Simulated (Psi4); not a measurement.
# C2H3BFN (SMILES FB1C=NC1): revPBE/def2-SVP

What is the vertical singlet–triplet gap of C2H3BFN at revPBE/def2-SVP? 

The calculation is run with Psi4 1.11.

## (1) The structure to begin with

The species is C2H3BFN (8 atoms), meant as a singlet with charge 0. As SMILES, `FB1C=NC1`. The coordinates come from a PBE0-D4/def2-TZVP relaxation.

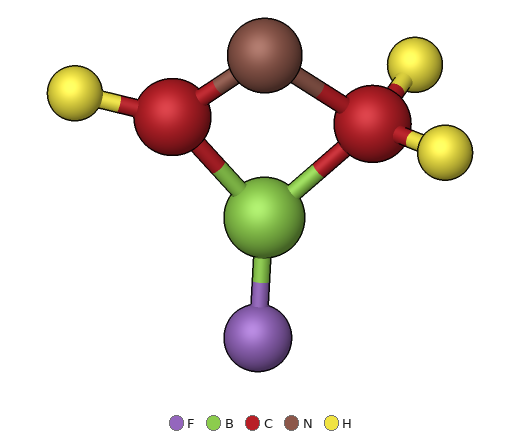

Viewed from a chosen angle; fluorine purple, boron green, carbon red, nitrogen brown, hydrogen yellow.

## (2) The energy at revPBE/def2-SVP

File job.inp:

```
memory 2.2 GB

molecule mol {
  0 1
  F
  B 1 r2
  C 2 r3 1 a3
  N 3 r4 2 a4 1 d4
  C 4 r5 3 a5 2 d5
  H 3 r6 4 a6 5 d6
  H 5 r7 4 a7 3 d7
  H 5 r8 7 a8 4 d8

  r2 = 1.311859
  r3 = 1.553241
  a3 = 135.61418
  r4 = 1.290611
  a4 = 90.66778
  d4 = 151.06682
  r5 = 1.510305
  a5 = 99.22961
  d5 = 11.08004
  r6 = 1.08709
  a6 = 122.5784
  d6 = -177.30916
  r7 = 1.092518
  a7 = 113.04483
  d7 = -130.87369
  r8 = 1.090386
  a8 = 109.00334
  d8 = 122.73864
  symmetry c1
}

set {
  reference            rks
  puream               true
  e_convergence        1e-09
  d_convergence        1e-08
  scf_type             pk
  dft_radial_points    99
  dft_spherical_points 590
}

e, wfn = energy('revpbe/def2-SVP', return_wfn=True)
```

The run is started by

```
$ psi4 -i job.inp -o job.out -n 1
```

job.out:

```text
[...]
  Running in c1 symmetry.
[...]
  Nuclear repulsion =  145.302492501054076
[...]
  Multiplicity = 1
[...]
  Nalpha       = 18
  Nbeta        = 18
[...]
    Number of basis functions: 85
[...]
   @RKS iter   1:  -256.87713032623549   -4.52095e-02   8.76413e-03 ADIIS/DIIS
[...]
   @RKS iter  13:  -257.18697848430531   -3.52429e-12   4.22763e-09 DIIS
[...]
    Orbital Energies [Eh]
    ---------------------
    Doubly Occupied:
       1A    -24.297690     2A    -14.031567     3A     -9.938865
       4A     -9.922075     5A     -6.587081     6A     -1.108056
       7A     -0.872492     8A     -0.619604     9A     -0.518225
      10A     -0.481360    11A     -0.455426    12A     -0.423184
      13A     -0.413203    14A     -0.391032    15A     -0.366928
      16A     -0.288250    17A     -0.273200    18A     -0.217530
[...]
  @RKS Final Energy:  -257.18697848430531
   => Energetics <=
    Nuclear Repulsion Energy =            145.3024925010540755
    One-Electron Energy =                -638.5550184131304832
    Two-Electron Energy =                 269.3610989410343564
    DFT Exchange-Correlation Energy =     -33.2955515132632911
    Empirical Dispersion Energy =           0.0000000000000000
    VV10 Nonlocal Energy =                  0.0000000000000000
    Total Energy =                       -257.1869784843053139
[...]
 Multipole Moments:
 ------------------------------------------------------------------------------------
     Multipole            Electronic (a.u.)      Nuclear  (a.u.)        Total (a.u.)
 ------------------------------------------------------------------------------------
 L = 1.  Multiply by 2.5417464519 to convert [e a0] to [Debye]
 Dipole X            :         -0.9994679            0.7829571           -0.2165108
 Dipole Y            :         -0.9681966            1.0314399            0.0632433
 Dipole Z            :         -4.6398840            4.5216606           -0.1182234
 Magnitude           :                                                    0.2546633
[...]
```

It took 19 s on 1 thread of Intel Xeon Platinum 8375C at 2.90GHz (Ice Lake), shared host; peak memory 1.2 GiB.

## (3) The triplet at the same level

File calc.inp:

```
memory 2200 MB

molecule m {
  0 3
  F      0.40288961    -1.90352113     3.62525060
  B     -0.04554240    -0.57598852     1.58018899
  C      0.60282263     2.13255593     0.65346729
  N      0.57428777     1.37685445    -1.66522666
  C     -0.57013037    -1.21055856    -1.28936013
  H      1.24060520     4.00792014     1.19789739
  H      0.48584859    -2.70741062    -2.24159313
  H     -2.51635931    -1.22775506    -1.96588209
  units bohr
  symmetry c1
}

set basis def2-SVP
set reference uks
set puream true
set e_convergence 1e-09
set d_convergence 1e-08
set scf_type pk
set dft_radial_points 99
set dft_spherical_points 590
set maxiter 100

e, wfn = energy('revpbe', return_wfn=True)
oeprop(wfn, 'MULLIKEN_CHARGES', 'LOWDIN_CHARGES', 'QUADRUPOLE')
print_variables()
```

The run is started by

```
$ psi4 -n 1 calc.inp calc.out
```

calc.out:

```text
[...]
  Running in c1 symmetry.
[...]
  Nuclear repulsion =  145.302480544955358
[...]
  Multiplicity = 3
[...]
  Nalpha       = 19
  Nbeta        = 17
[...]
    Number of basis functions: 85
[...]
   @UKS iter   1:  -256.76074039879063    7.11800e-02   9.03737e-03 ADIIS/DIIS
[...]
   @UKS iter  16:  -257.08209457351325   -3.41061e-13   1.87756e-09 DIIS
[...]
   @S^2 Observed:                2.004273634E+00
[...]
  @UKS Final Energy:  -257.08209457351325
   => Energetics <=
    Nuclear Repulsion Energy =            145.3024805449553583
    One-Electron Energy =                -638.4484351426820012
    Two-Electron Energy =                 269.3600459142155614
    DFT Exchange-Correlation Energy =     -33.2961858900021355
    Empirical Dispersion Energy =           0.0000000000000000
    VV10 Nonlocal Energy =                  0.0000000000000000
    Total Energy =                       -257.0820945735132455
  UHF NO Occupations:
  HONO-2 :   17  A 1.9990774
  HONO-1 :   18  A 1.0000000
[...]
 Multipole Moments:
 ------------------------------------------------------------------------------------
     Multipole            Electronic (a.u.)      Nuclear  (a.u.)        Total (a.u.)
 ------------------------------------------------------------------------------------
 L = 1.  Multiply by 2.5417464519 to convert [e a0] to [Debye]
 Dipole X            :          0.5160608           -0.6714293           -0.1553685
 Dipole Y            :         -1.2515681            1.3570595            0.1054914
 Dipole Z            :          4.0042570           -4.4530754           -0.4488184
 Magnitude           :                                                    0.4865242
 L = 2.  Multiply by 1.3450342976 to convert [e a0^2] to [Debye ang]
 Quadrupole XX       :        -35.5322666           14.7365573          -20.7957093
 Quadrupole XY       :        -17.5258704           18.2433945            0.7175241
[...]
  Mulliken Charges: (a.u.)
   Center  Symbol    Alpha    Beta     Spin     Total
       1     F     4.53760  4.49715  0.04045 -0.03475
       2     B     2.75502  2.27492  0.48010 -0.02995
       3     C     3.20497  2.80603  0.39894 -0.01101
       4     N     4.08265  3.04879  1.03386 -0.13144
       5     C     2.98574  2.94464  0.04110  0.06961
       6     H     0.49204  0.47620  0.01584  0.03176
       7     H     0.47480  0.47881 -0.00401  0.04640
       8     H     0.46717  0.47345 -0.00628  0.05938
   Total alpha = 19.00000, Total beta = 17.00000, Total charge =  0.00000
[...]
```

Run time: 32 s. Hardware: 1 thread of Intel Xeon Platinum 8375C at 2.90GHz (Ice Lake), shared host; peak memory 1.2 GiB.

## (4) Summary of results

At revPBE/def2-SVP:

| quantity | value |
| --- | --- |
| singlet: total energy | -257.18698 Eh |
| singlet: dipole moment | 0.65 D |
| singlet: HOMO energy | -5.92 eV |
| singlet: LUMO energy | -2.64 eV |
| singlet: HOMO–LUMO gap | 3.28 eV |
| triplet: total energy | -257.08209 Eh |
| triplet: dipole moment | 1.24 D |
| triplet: HOMO energy (highest over α and β) | -3.26 eV |
| triplet: ⟨S²⟩ | 2.004 |
| vertical energy of the triplet above the singlet | 2.854 eV |

At this shape the triplet lies 2.85 eV (66 kcal/mol) above the singlet.
